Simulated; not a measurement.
YAu: single-point calculation

System: YAu (Pm-3m, 2 atoms in the cell).
Method: DFT PBEsol, scalar-relativistic, plane waves, PAW, no spin polarisation.

It belongs to a series of runs on one base structure; here: volume 22.661 Å³/atom.

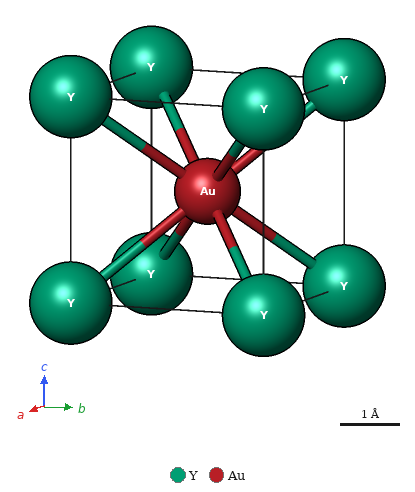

The structure as given in the input (ball-and-stick view of the cell of the calculation, seen slightly off an axis).

## Input
```yaml
crystal:
  lattice:
    - [3.5653518368, 0.0, 0.0]
    - [0.0, 3.5653518368, 0.0]
    - [0.0, 0.0, 3.5653518368]
  atoms:
    - { symbol: "Y", position: [0.0, 0.0, 0.0] }
    - { symbol: Au, position: [0.5, 0.5, 0.5] }
basis:
  ecutwfc: 420
  ecutrho_ratio: 4
kpoints:
  mp_grid: { grid: [10, 10, 10] }
hamiltonian:
  xc: pbesol
scf:
  occupations: { method: gaussian, width: 0.05 }
output:
  forces: true
  stress: true
  eigenvalues: true
```

Machine: 4 threads of Arm Neoverse V2, 24 GiB of memory available, shared host.

Command:
```bash
dft run input.yaml --threads 4 --pin off --max-ram 8192MiB --backend cpu --events-out ev --progress --plain --runs-dir out
```

## What the program printed
```
Engine: dft, aarch64-unknown-linux-gnu
Pseudopotentials: kind: paw
Pseudopotential: Y, paw, valence charge 11, recommended cutoff 420 eV (normal), Y.paw
Pseudopotential: Au, paw, valence charge 19, recommended cutoff 420 eV (normal), Au.paw
Functional definition: PBEsol
  exchange = pbesol_x
  correlation = pbesol_c
Crystal: 2 atoms, lattice volume = 45.322 Å³
Basis set: ecut = 420 eV, 895 PW (Γ), exchange–correlation on 48×48×48 points (8 copies of the dense FFT grid, shifted against one another)
Bands: 19, of which v1, the nominal top of the filled ones, is band 15 counted from 1 (14 counted from 0)
Symmetry: 48 space group operations
Space group: Pm-3m (ITA 221), of the structure as read, at distance tolerance 3.6e-5 Å
k-points: 56 of 1000
Non-local potential: Y, projectors of the file, l = 0: 3, l = 1: 2, l = 2: 2, l = 3: 1
Non-local potential: Au, projectors of the file, l = 0: 3, l = 1: 2, l = 2: 2, l = 3: 1
PAW form: soft (Blöchl's): semilocal exchange-correlation on the pseudo side does not see the compensation charge
PAW frozen core: Y, regenerated for the run's functional, and the local potential with it (the file was generated under x = pbe(κ = 0.804, μ = 0.2195149727645171), c = pbe(β = 0.06672455060314922))
PAW frozen core: Au, regenerated for the run's functional, and the local potential with it (the file was generated under x = pbe(κ = 0.804, μ = 0.2195149727645171), c = pbe(β = 0.06672455060314922))
PAW one-centre angular grid: Y, 590 points (default); XC on 64 Gauss nodes
PAW one-centre angular grid: Au, 590 points (default); XC on 64 Gauss nodes
Initial density: superposition of atomic densities (neutral atoms: chi_scale 0, normalization atom), corrected by the library's trained network
Initial wavefunctions: pseudopotential atomic-orbital guess
Functional: x = pbesol(κ = 0.804, μ = 0.12345679012345678), c = pbesol(β = 0.046)
SCF iter   1: F=—  HF=-16803.910618 eV  |F-HF|=—  |Δ(HF+E_count)|=         —  Δρ=4.25e-3  dr2=8.46e-3  ethr=1.77e-3  ⟨swp⟩=5.1  Hψ=4333  notcnv=0
preconditioner: auto → Kerker (q_TF=auto, 2.547 Å⁻¹)  [metal: Δε(μ)=0.046 eV  Ē_g=12.015 eV  σ=0.050 eV  W_gap=0.48  n_scr=18 (ndim 8)  ℏωp=24.7 eV  f_vac=0.000  D(μ)=0.38/eV (n_scr^D=0)]
SCF iter   2: F=—  HF=-16803.910032 eV  |F-HF|=—  |Δ(HF+E_count)|=   5.87e-4  Δρ=1.89e-3  dr2=1.58e-3  ethr=2.82e-5  ⟨swp⟩=2.0  Hψ=1851  notcnv=0
SCF iter   3: F=—  HF=-16803.909503 eV  |F-HF|=—  |Δ(HF+E_count)|=   5.29e-4  Δρ=6.92e-4  dr2=2.54e-4  ethr=5.25e-6  ⟨swp⟩=2.6  Hψ=1575  notcnv=0
SCF iter   4: F=—  HF=-16803.909416 eV  |F-HF|=—  |Δ(HF+E_count)|=   8.67e-5  Δρ=1.26e-4  dr2=4.03e-6  ethr=8.48e-7  ⟨swp⟩=2.1  Hψ=1582  notcnv=0
SCF iter   5: F=—  HF=-16803.909378 eV  |F-HF|=—  |Δ(HF+E_count)|=   3.85e-5  Δρ=2.26e-5  dr2=2.53e-7  ethr=1.34e-8  ⟨swp⟩=2.3  Hψ=1535  notcnv=0
SCF iter   6: F=-16803.909378 eV  HF=-16803.909378 eV  |F-HF|=3.06e-9  |Δ(HF+E_count)|=   3.84e-9  Δρ=4.65e-6  dr2=7.91e-9  ethr=3.33e-10  ⟨swp⟩=5.6  Hψ=4138  notcnv=0
SCF 1 converged in 6 iterations: F = -16803.909378 eV  dr2 = 7.91e-9
  greatest PAW one-centre occupation: 1.001 electrons in one spin orbital (limit 2), on the Au atom at site 1 (counted from 0), in its partial waves of l = 0
```

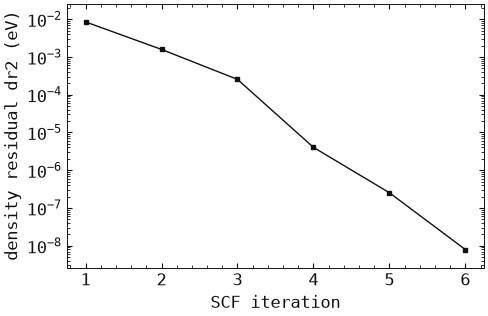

Convergence of the self-consistent field: density residual dr2 against the SCF iteration. The residual falls at every step.

```
SCF converged after 6 iterations
Free energy (F): -16803.909378 eV
Harris-Foulkes:  -16803.909378 eV  (|F-HF|=3.06e-9)
Internal energy: -16803.908877 eV  (E = F + TS)
E sigma→0 (E₀):  -16803.909127 eV
Entropy (-TS):   -0.000501 eV (-0.250 meV/atom)
Fermi energy:    14.926553 eV
--- Per-component energies (eV) ---
  E_band       = -391.776783
  E_kinetic    = 909.996044
  E_local      = -2791.824818  (includes V_loc(G=0)·N_el)
  E_nonlocal   = 125.592372
  E_hartree    = 1128.156529
  E_xc         = -399.925386
  E_vxc        = -474.900208  (∫ρ·V_xc dr)
  E_paw        = -12337.779211  (= ΣΔE_a)
  E_vpaw       = -416.950585  (= ΣTr[D̂ρ^β])
  E_aug_tail   = 0.001355  (compensation charges beyond the density's cutoff)
  E_ewald      = -3438.584014
  E_core_change = 0.458252  (= ΣΔE_core)
  E_smearing   = -0.000501  (= −TS)
  E_closure    = 0.000000  (closes the sum)
  Σ components = -16803.909378   (vs F -16803.909378, Δ=0.00e0)
--- Forces (eV/Å), atoms counted from 1 ---
  atom   1  Y     -0.00000000    -0.00000000     0.00000000
  atom   2  Au     0.00000000     0.00000000     0.00000000
  max |Σ_I F_I| component: 8.82e-29 eV/Å
--- Stress (GPa, compression-positive) ---
       -1.020513       0.000000       0.000000
        0.000000      -1.020513       0.000000
        0.000000      -0.000000      -1.020513
  P = ⅓ Tr σ = -1.0205 GPa (-10.205 kbar)
--- Band table (eV; the first three rows and the last of 56) ---
  k-point 0: bands = ["-91.2307", "-42.5855", "-42.5855", "-42.5855", "-27.9825", "-7.8599", "-7.8599", "-7.8599", "7.3534", "9.2762", "9.2762", "10.5117", "10.5117", "10.5117", "15.8248", "15.8248", "19.4013", "19.4013", "19.4013"]
  k-point 1: bands = ["-91.2306", "-42.5862", "-42.5854", "-42.5854", "-27.9800", "-7.8960", "-7.8577", "-7.8577", "7.5177", "9.3145", "9.3617", "10.4946", "10.4946", "10.5267", "15.7408", "15.8205", "18.6376", "18.6376", "19.3492"]
  k-point 2: bands = ["-91.2306", "-42.5881", "-42.5853", "-42.5853", "-27.9735", "-7.9892", "-7.8520", "-7.8520", "7.9853", "9.4190", "9.6017", "10.4513", "10.4513", "10.5665", "15.5175", "15.5497", "17.6760", "17.6760", "19.1207"]
  k-point 55: bands = ["-91.2304", "-42.5917", "-42.5917", "-42.5917", "-27.9100", "-8.1276", "-8.1276", "-8.1276", "9.9342", "9.9342", "9.9342", "11.2422", "11.2422", "13.1550", "13.1550", "13.1550", "14.8935", "20.3773", "20.3773"]
```

## Results in brief

```tsv
quantity	value
outcome	converged
space group (tolerance 0.01 Å)	Pm-3m (221)
electrons treated	30
free energy	−16803.9094 eV
Fermi energy	14.927 eV
gap on the k-point mesh	none (metallic)
pressure	−1.02 GPa
largest force (length of the vector)	under 0.001 eV/Å
wall time	0.57 s (CPU time 1.8 s)
peak memory	0.32 GiB
```

Spin–orbit coupling is left out, which matters for Au.
